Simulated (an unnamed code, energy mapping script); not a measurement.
# VN in the zinc-blende structure: exchange couplings from total energies, part 2 of 3

Aim: the exchange couplings of VN in the zinc-blende structure from the energies of a few collinear orders, and the ordering temperature that they give.

PBE with U = 3.2 eV on V d, ortho-atomic projectors; plane waves, U on orthogonalised atomic orbitals unless named otherwise, collinear spin, no spin–orbit coupling.

So far. Step 4 (Run 1 (parallel; cell A, 4 atoms)): The run ends ferromagnetic.

## (5) Run 2 (compensated +−; cell A, 4 atoms)

This order reverses 6 of the 12 neighbours at 3.25 Å, 6 of the 6 neighbours at 4.59 Å and 12 of the 24 neighbours at 5.62 Å, counted for an average magnetic atom.

input.yaml reads:

```yaml
crystal:
  lattice:
    - [0.0, -2.296510482, -2.296510482]
    - [-2.296510482, 0.0, -2.296510482]
    - [2.296510482, 2.296510482, -4.593020964]
  atoms:
    - { symbol: V, position: [0.5, 0.5, 0.5], spin: 2.0 }
    - { symbol: V, position: [0.0, 0.0, 0.0], spin: -2.0 }
    - { symbol: "N", position: [0.125, 0.125, 0.625] }
    - { symbol: "N", position: [0.625, 0.625, 0.125] }
magnetization:
  spin_polarized: true
kpoints:
  mp_grid: { grid: [9, 9, 9] }
hamiltonian:
  xc: pbe
  hubbard:
    sites:
      - { species: V, l: d, u_eff: 3.2 }
      - { site: 0, l: d, u_eff: 3.2, starting_ns: [{ spin: up, occupation_matrix: v1_major }, { spin: down, occupation_matrix: v1_minor }] }
      - { site: 1, l: d, u_eff: 3.2, starting_ns: [{ spin: up, occupation_matrix: v1_minor }, { spin: down, occupation_matrix: v1_major }] }
    projectors: ortho-atomic
    occupation_matrices:
      v1_major:
        matrix:
          - [0.882, 0.0, 0.0, 0.0, 0.0]
          - [0.0, 0.392, 0.0, 0.0, 0.0]
          - [0.0, 0.0, 0.392, 0.0, 0.0]
          - [0.0, 0.0, 0.0, 0.882, 0.0]
          - [0.0, 0.0, 0.0, 0.0, 0.392]
      v1_minor:
        matrix:
          - [0.072, 0.0, 0.0, 0.0, 0.0]
          - [0.0, 0.165, 0.0, 0.0, 0.0]
          - [0.0, 0.0, 0.165, 0.0, 0.0]
          - [0.0, 0.0, 0.0, 0.072, 0.0]
          - [0.0, 0.0, 0.0, 0.0, 0.165]
scf:
  occupations: { method: fermi_dirac, width: 0.05 }
output:
  eigenvalues: true
  write_density: true
  write_potential: true
  elf: true
  volumetric_format: npy
```

Launch:

```bash
$ dft run input.yaml --threads 4 --pin off --max-ram 8192MiB --backend cpu --events-out ev --progress --plain --runs-dir out
```

Numbers of over 12 decimals in the logs are rounded to 6 here.

What it wrote:

```text
[...]
Crystal: 4 atoms, lattice volume = 48.447 Å³
Basis set: ecut = 420 eV, 935 PW (Γ)
Bands: 24, of which v1, the nominal top of the filled ones, is band 18 counted from 1 (17 counted from 0)
Symmetry: 6 space group operations
[...]
k-points: 85 of 729 (time reversal used)
[...]
Starting moments: Σ|m| = 4 μB on 2 of 4 sites
Starting magnetic order: antiferromagnet; a translation exchanges its spin sublattices: spin-degenerate at every k-point
[...]
SCF iter   1: F=—  HF=-6590.175702 eV  |F-HF|=—  |Δ(HF+E_count)|=         —  Δρ=5.23e-2 (↑5.23e-2 ↓5.23e-2)  dr2=3.98e0  dr2_m=4.05e-1  M=0.000 μB ∫|m|=4.208 μB  β_m=1.00  ethr=3.10e-3  ⟨swp⟩=3.4  Hψ=7246  notcnv=0
[...]
spin=Collinear: Kerker preconditioning applied to the charge; magnetization (m = ρ↑ − ρ↓) channel mixes plain (no charge-response kernel on spin).
SCF iter   2: F=—  HF=-6590.186529 eV  |F-HF|=—  |Δ(HF+E_count)|=   1.08e-2  Δρ=2.85e-2 (↑2.85e-2 ↓2.85e-2)  dr2=1.56e0  dr2_m=1.93e-2  M=0.000 μB ∫|m|=4.385 μB  β_m=1.00  ethr=3.10e-3  ⟨swp⟩=3.0  Hψ=4595  notcnv=0  defer=76
[...]
SCF iter  17: F=-6590.085426 eV  HF=-6590.085426 eV  |F-HF|=1.13e-8  |Δ(HF+E_count)|=   3.19e-7  Δρ=7.54e-6 (↑7.54e-6 ↓7.54e-6)  dr2=3.53e-8  dr2_m=1.51e-8  M=0.000 μB ∫|m|=4.087 μB  ethr=2.78e-10  ⟨swp⟩=6.7  Hψ=6240  notcnv=0
SCF 1 converged in 17 iterations: F = -6590.085426 eV  dr2 = 3.53e-8
[...]
SCF converged after 17 iterations
Magnetization: 0.0000 μB (18.0000 up, 18.0000 down)
Absolute magnetization: 4.0867 μB (∫|ρ↑−ρ↓|, with the PAW one-centre terms)
[...]
Per-site moments (μB) at R_I (Å): [(1.440329, 0.820395), (-1.440329, 0.820395), (-0.107960, 0.820395), (0.107960, 0.820395)]
Free energy (F): -6590.085426 eV
[...]
Internal energy: -6590.080632 eV  (E = F + TS)
E sigma→0 (E₀):  -6590.083029 eV
Entropy (-TS):   -0.004793 eV (-1.198 meV/atom)
Fermi energy:    11.658502 eV
[...]
--- Specified on-site occupations, and those of the state reported ---
  electrons in the specified blocks: 7.1580 specified, 7.0749 found
[...]
--- Band table (eV; the first three rows and the last of 170) ---
  k-point 0 ↑: bands = [... 14 lower, 8.1650, 8.1650, 10.7950, 10.7950, 13.7814, 14.2155, 15.2516, 15.2516, ... 2 higher]
  k-point 1 ↑: bands = [... 14 lower, 8.1777, 8.1777, 10.7631, 10.7631, 13.8816, 14.3610, 15.1767, 15.1767, ... 2 higher]
  k-point 2 ↑: bands = [... 14 lower, 8.2120, 8.2120, 10.6816, 10.6816, 14.1657, 14.7505, 15.0332, 15.0332, ... 2 higher]
  k-point 84 ↓: bands = [... 14 lower, 8.6905, 8.7519, 11.1300, 11.5103, 12.3684, 12.5348, 14.2386, 14.4528, ... 2 higher]
Occupation matrices written to <dir>
```

It took 4.1 s on 4 threads of Arm Neoverse V2, shared host; peak memory 0.51 GiB.

Spin moment in the sphere by atom:

```tsv
atom	spin moment in the sphere (μB)
V1	1.44
V2	-1.44
N3	-0.11
N4	0.11
```

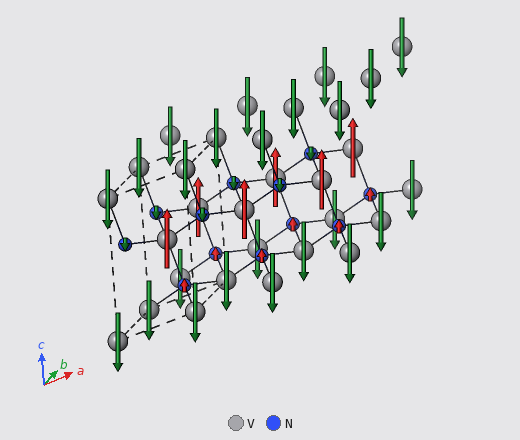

Spin moment in the sphere as arrows, the longest 1.44 μB. Up and down stand for the sign. Arrows give size and sign along the axis of quantisation, drawn up and down the page. Each arrow also spans its atom, so small moments look longer than they are. The two directions have two colours. Bonds to atoms that aren't drawn are left out. 3×2×1 cells are drawn. Some periodic images of atoms are drawn too.

The run ends antiferromagnetic, 203.84 meV a magnetic atom above the parallel order of its cell (energies taken at zero occupation width, not the printed F).

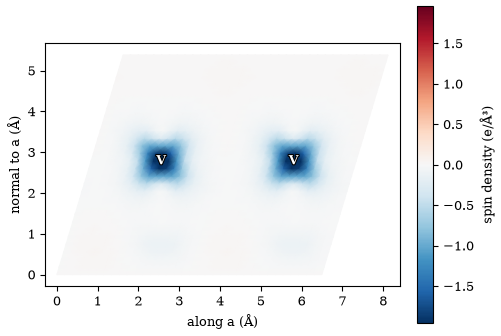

Spin density in the ac plane at fractional y = 0.000, with atoms of V within 0.2 Å of it. The map starts off the cell's origin, so that atoms lie inside it.

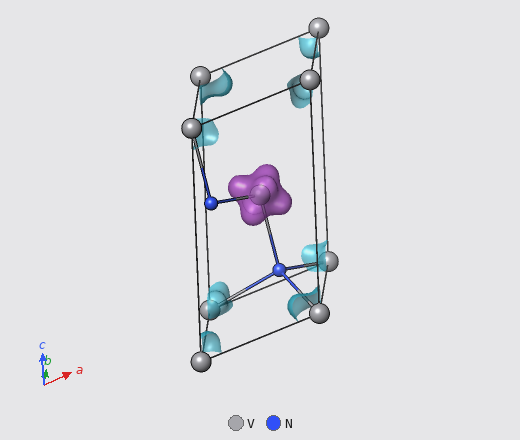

Surfaces of spin density = ±0.49 e/Å³, which hold about 50 % of the integral of its size. The two colours are the two signs. Bonds to atoms that aren't drawn are left out.

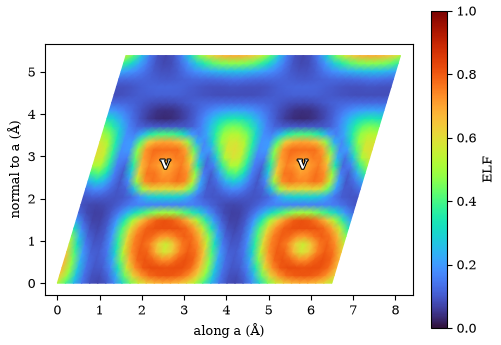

ELF in the ac plane at fractional y = 0.000, with atoms of V within 0.2 Å of it. It is the smooth field of the valence electrons, not physical close to the nuclei. The map starts off the cell's origin, so that atoms lie inside it.

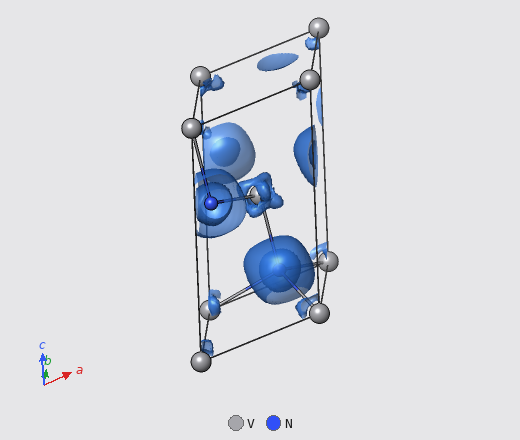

Surface of ELF = 0.76. Bonds to atoms that aren't drawn are left out.

## (6) A changed input

The input is changed once more, to see how this run answers a poor choice.

input.yaml, as its differences from that of step 5:

```diff
@@ -10,4 +10,2 @@
     - { symbol: "N", position: [0.625, 0.625, 0.125] }
-magnetization:
-  spin_polarized: true
 kpoints:
@@ -39,7 +37,4 @@
   occupations: { method: fermi_dirac, width: 0.05 }
+  max_iter: 100
 output:
   eigenvalues: true
-  write_density: true
-  write_potential: true
-  elf: true
-  volumetric_format: npy
```

What it wrote:

```text
Error: inconsistent input (magnetization.spin_polarized): false but per-atom `spin:`, `per_species`, `initial_magnetization`, `magnetic_field`, or `spin_locking` is set
```

Wall time 0.02 s (4 threads); peak memory 0.031 GiB.

The program refused the input before any cycle.

The program's message: “Error: inconsistent input (magnetization.spin_polarized): false but per-atom `spin:`, `per_species`, `initial_magnetization`, `magnetic_field`, or `spin_locking` is set”

The change that led to it: magnetization = null and crystal.atoms[0].spin = 2.0.

## (7) Order 3: parallel, cell B of 4 atoms

The parallel order again, as the reference for this cell.

This run holds the same structure in another cell (c 5.625 → 4.593 Å, α 73.2 → 90.0°, β 73.2 → 90.0°, γ 60.0 → 90.0°).

input.yaml reads:

```yaml
crystal:
  lattice:
    - [0.0, -2.296510482, -2.296510482]
    - [0.0, 2.296510482, -2.296510482]
    - [4.593020964, 0.0, 0.0]
  atoms:
    - { symbol: V, position: [0.5, 0.5, 0.5], spin: 2.0 }
    - { symbol: V, position: [0.0, 0.0, 0.0], spin: 2.0 }
    - { symbol: "N", position: [0.0, 0.5, 0.75] }
    - { symbol: "N", position: [0.5, 0.0, 0.25] }
magnetization:
  spin_polarized: true
kpoints:
  mp_grid: { grid: [8, 8, 6] }
hamiltonian:
  xc: pbe
  hubbard:
    sites:
      - { species: V, l: d, u_eff: 3.2 }
      - { site: 0, l: d, u_eff: 3.2, starting_ns: [{ spin: up, occupation_matrix: v1_major }, { spin: down, occupation_matrix: v1_minor }] }
      - { site: 1, l: d, u_eff: 3.2, starting_ns: [{ spin: up, occupation_matrix: v1_major }, { spin: down, occupation_matrix: v1_minor }] }
    projectors: ortho-atomic
    occupation_matrices:
      v1_major:
        matrix:
          - [0.882, 0.0, 0.0, 0.0, 0.0]
          - [0.0, 0.392, 0.0, 0.0, 0.0]
          - [0.0, 0.0, 0.392, 0.0, 0.0]
          - [0.0, 0.0, 0.0, 0.882, 0.0]
          - [0.0, 0.0, 0.0, 0.0, 0.392]
      v1_minor:
        matrix:
          - [0.072, 0.0, 0.0, 0.0, 0.0]
          - [0.0, 0.165, 0.0, 0.0, 0.0]
          - [0.0, 0.0, 0.165, 0.0, 0.0]
          - [0.0, 0.0, 0.0, 0.072, 0.0]
          - [0.0, 0.0, 0.0, 0.0, 0.165]
scf:
  occupations: { method: fermi_dirac, width: 0.05 }
output:
  eigenvalues: true
```

What it wrote:

```text
[...]
Crystal: 4 atoms, lattice volume = 48.447 Å³
Basis set: ecut = 420 eV, 927 PW (Γ)
Bands: 24, of which v1, the nominal top of the filled ones, is band 18 counted from 1 (17 counted from 0)
Symmetry: 16 space group operations
[...]
k-points: 60 of 384 (time reversal used)
[...]
Starting moments: Σ|m| = 4 μB on 2 of 4 sites
[...]
k-point 1 ↑: bands = [... 14 lower, 8.8704, 8.8704, 10.2639, 10.3770, 10.3986, 10.9389, 13.0385, 14.1058, ... 2 higher]
  k-point 2 ↑: bands = [... 14 lower, 8.5228, 8.5228, 10.0193, 10.0950, 10.4913, 10.8155, 14.2775, 14.7668, ... 2 higher]
  k-point 59 ↓: bands = [... 14 lower, 8.9546, 8.9546, 12.6658, 12.6658, 14.5797, 14.5797, 16.0312, 16.0312, ... 2 higher]
Occupation matrices written to <dir>
[key lines of the parts left out:]
SCF converged after 13 iterations
Magnetization: 4.0000 μB (20.0000 up, 16.0000 down)
Free energy (F): -6590.493850 eV
Fermi energy:    11.609581 eV
```

Elapsed: 4.2 s, on 4 threads; peak memory 0.45 GiB.

The run ends ferromagnetic. For each magnetic atom its energy differs from the parallel run of the first cell by -0.85 meV, an error that one common reference would have brought in.

## (8) Compensated +− start in cell B (4 atoms)

This order reverses 8 of the 12 neighbours at 3.25 Å, 0 of the 6 neighbours at 4.59 Å and 16 of the 24 neighbours at 5.62 Å, counted for an average magnetic atom.

input.yaml, as its differences from that of step 7:

```diff
@@ -7,3 +7,3 @@
     - { symbol: V, position: [0.5, 0.5, 0.5], spin: 2.0 }
-    - { symbol: V, position: [0.0, 0.0, 0.0], spin: 2.0 }
+    - { symbol: V, position: [0.0, 0.0, 0.0], spin: -2.0 }
     - { symbol: "N", position: [0.0, 0.5, 0.75] }
@@ -20,3 +20,3 @@
       - { site: 0, l: d, u_eff: 3.2, starting_ns: [{ spin: up, occupation_matrix: v1_major }, { spin: down, occupation_matrix: v1_minor }] }
-      - { site: 1, l: d, u_eff: 3.2, starting_ns: [{ spin: up, occupation_matrix: v1_major }, { spin: down, occupation_matrix: v1_minor }] }
+      - { site: 1, l: d, u_eff: 3.2, starting_ns: [{ spin: up, occupation_matrix: v1_minor }, { spin: down, occupation_matrix: v1_major }] }
     projectors: ortho-atomic
```

What it wrote:

```text
[...]
Crystal: 4 atoms, lattice volume = 48.447 Å³
Basis set: ecut = 420 eV, 927 PW (Γ)
Bands: 24, of which v1, the nominal top of the filled ones, is band 18 counted from 1 (17 counted from 0)
Symmetry: 8 space group operations
[...]
k-points: 60 of 384 (time reversal used)
[...]
Starting moments: Σ|m| = 4 μB on 2 of 4 sites
[...]
k-point 1 ↑: bands = [... 14 lower, 9.0293, 9.0293, 10.4948, 10.7340, 12.4001, 14.6445, 14.9525, 14.9525, ... 2 higher]
  k-point 2 ↑: bands = [... 14 lower, 8.7674, 8.7674, 10.3009, 10.5020, 13.0813, 15.4775, 15.4775, 15.7140, ... 2 higher]
  k-point 59 ↓: bands = [... 14 lower, 9.0585, 9.0585, 11.3519, 11.5710, 11.5710, 12.0124, 13.3928, 15.0371, ... 2 higher]
Occupation matrices written to <dir>
[key lines of the parts left out:]
SCF converged after 17 iterations
Magnetization: 0.0000 μB (18.0000 up, 18.0000 down)
Free energy (F): -6589.969089 eV
Fermi energy:    11.678919 eV
```

The job ended after 2.7 s (4 threads; peak memory 0.45 GiB; 10 s of CPU time).

The run ends antiferromagnetic, 264.34 meV a magnetic atom above the parallel order of its cell (energies taken at zero occupation width, not the printed F).

## (9) Parallel start in cell C (6 atoms)

The parallel order again, as the reference for this cell.

input.yaml reads:

```yaml
crystal:
  lattice:
    - [0.0, 2.296510482, 2.296510482]
    - [0.0, 2.296510482, -2.296510482]
    - [-6.889531446, -2.296510482, 0.0]
  atoms:
    - { symbol: V, position: [0.0, 0.0, 0.0], spin: 2.0 }
    - { symbol: V, position: [0.333333333, 0.333333333, 0.666666667], spin: 2.0 }
    - { symbol: V, position: [0.666666667, 0.666666667, 0.333333333], spin: 2.0 }
    - { symbol: "N", position: [0.416666667, 0.916666667, 0.833333333] }
    - { symbol: "N", position: [0.75, 0.25, 0.5] }
    - { symbol: "N", position: [0.083333333, 0.583333333, 0.166666667] }
magnetization:
  spin_polarized: true
kpoints:
  mp_grid: { grid: [8, 8, 8] }
hamiltonian:
  xc: pbe
  hubbard:
    sites:
      - { species: V, l: d, u_eff: 3.2 }
      - { site: 0, l: d, u_eff: 3.2, starting_ns: [{ spin: up, occupation_matrix: v1_major }, { spin: down, occupation_matrix: v1_minor }] }
      - { site: 1, l: d, u_eff: 3.2, starting_ns: [{ spin: up, occupation_matrix: v1_major }, { spin: down, occupation_matrix: v1_minor }] }
      - { site: 2, l: d, u_eff: 3.2, starting_ns: [{ spin: up, occupation_matrix: v1_major }, { spin: down, occupation_matrix: v1_minor }] }
    projectors: ortho-atomic
    occupation_matrices:
      v1_major:
        matrix:
          - [0.882, 0.0, 0.0, 0.0, 0.0]
          - [0.0, 0.392, 0.0, 0.0, 0.0]
          - [0.0, 0.0, 0.392, 0.0, 0.0]
          - [0.0, 0.0, 0.0, 0.882, 0.0]
          - [0.0, 0.0, 0.0, 0.0, 0.392]
      v1_minor:
        matrix:
          - [0.072, 0.0, 0.0, 0.0, 0.0]
          - [0.0, 0.165, 0.0, 0.0, 0.0]
          - [0.0, 0.0, 0.165, 0.0, 0.0]
          - [0.0, 0.0, 0.0, 0.072, 0.0]
          - [0.0, 0.0, 0.0, 0.0, 0.165]
scf:
  occupations: { method: fermi_dirac, width: 0.05 }
output:
  eigenvalues: true
```

What it wrote:

```text
[...]
Crystal: 6 atoms, lattice volume = 72.670 Å³
Basis set: ecut = 420 eV, 1403 PW (Γ)
Bands: 36, of which v1, the nominal top of the filled ones, is band 27 counted from 1 (26 counted from 0)
Symmetry: 24 space group operations
[...]
k-points: 59 of 512 (time reversal used)
[...]
Starting moments: Σ|m| = 6 μB on 3 of 6 sites
[...]
k-point 1 ↑: bands = [... 23 lower, 8.7094, 9.9492, 10.1712, 10.3139, 10.3464, 10.7357, 10.8851, 13.6425, ... 5 higher]
  k-point 2 ↑: bands = [... 23 lower, 8.8701, 9.9524, 10.2632, 10.3772, 10.3980, 10.6512, 10.9391, 13.0380, ... 5 higher]
  k-point 58 ↓: bands = [... 23 lower, 9.0198, 12.6477, 12.6477, 12.6657, 14.5790, 15.2106, 15.2106, 15.8821, ... 5 higher]
Occupation matrices written to <dir>
[key lines of the parts left out:]
SCF converged after 15 iterations
Magnetization: 6.0000 μB (30.0000 up, 24.0000 down)
Free energy (F): -9885.740301 eV
Fermi energy:    11.608598 eV
```

Elapsed: 9.5 s, on 4 threads; peak memory 0.53 GiB.

The run ends ferromagnetic. For each magnetic atom its energy differs from the parallel run of the first cell by -0.65 meV, an error that one common reference would have brought in.

## (10) Order 6: uncompensated ++−, cell C of 6 atoms

This order reverses 5.33 of the 12 neighbours at 3.25 Å, 1.33 of the 6 neighbours at 4.59 Å and 16 of the 24 neighbours at 5.62 Å, counted for an average magnetic atom.

input.yaml, as its differences from that of step 9:

```diff
@@ -8,3 +8,3 @@
     - { symbol: V, position: [0.333333333, 0.333333333, 0.666666667], spin: 2.0 }
-    - { symbol: V, position: [0.666666667, 0.666666667, 0.333333333], spin: 2.0 }
+    - { symbol: V, position: [0.666666667, 0.666666667, 0.333333333], spin: -2.0 }
     - { symbol: "N", position: [0.416666667, 0.916666667, 0.833333333] }
@@ -23,3 +23,3 @@
       - { site: 1, l: d, u_eff: 3.2, starting_ns: [{ spin: up, occupation_matrix: v1_major }, { spin: down, occupation_matrix: v1_minor }] }
-      - { site: 2, l: d, u_eff: 3.2, starting_ns: [{ spin: up, occupation_matrix: v1_major }, { spin: down, occupation_matrix: v1_minor }] }
+      - { site: 2, l: d, u_eff: 3.2, starting_ns: [{ spin: up, occupation_matrix: v1_minor }, { spin: down, occupation_matrix: v1_major }] }
     projectors: ortho-atomic
```

What it wrote:

```text
[...]
Crystal: 6 atoms, lattice volume = 72.670 Å³
Basis set: ecut = 420 eV, 1403 PW (Γ)
Bands: 36, of which v1, the nominal top of the filled ones, is band 27 counted from 1 (26 counted from 0)
Symmetry: 8 space group operations
[...]
k-points: 59 of 512 (time reversal used)
[...]
Starting moments: Σ|m| = 6 μB on 3 of 6 sites
[...]
k-point 1 ↑: bands = [... 23 lower, 8.8707, 10.1534, 10.3963, 10.4205, 10.7238, 12.6508, 14.1505, 14.6979, ... 5 higher]
  k-point 2 ↑: bands = [... 23 lower, 8.9938, 10.1290, 10.3988, 10.6525, 10.7210, 12.2969, 14.4564, 14.5188, ... 5 higher]
  k-point 58 ↓: bands = [... 23 lower, 9.1055, 11.2888, 11.8436, 11.8789, 12.0680, 12.3502, 13.8270, 15.0319, ... 5 higher]
Occupation matrices written to <dir>
[key lines of the parts left out:]
SCF converged after 21 iterations
Magnetization: 2.1440 μB (28.0720 up, 25.9280 down)
Free energy (F): -9885.183093 eV
Fermi energy:    11.633276 eV
```

Run time: 14 s. Hardware: 4 threads; peak memory 0.55 GiB.

The run ends ferrimagnetic, 186.79 meV a magnetic atom above the parallel order of its cell (energies taken at zero occupation width, not the printed F).

(Continued in part 3 of 3.)

[Logs and program files are shortened in this print: banners, set-up blocks, solver, clock and traceback lines can be left out without a mark of their own.]

[Logs are printed without paths, hosts, clocks, repeated set-up lines and the standing remarks that a program may print on its own settings, such as how far it seeks lower states.]

[Hosts, paths, dates, database ids (printed as entryN), source tags and the programs' standing remarks are cut or masked in the printed files.]

[Where a cell is said to come from a database of computed structures, the database is the Materials Project.]
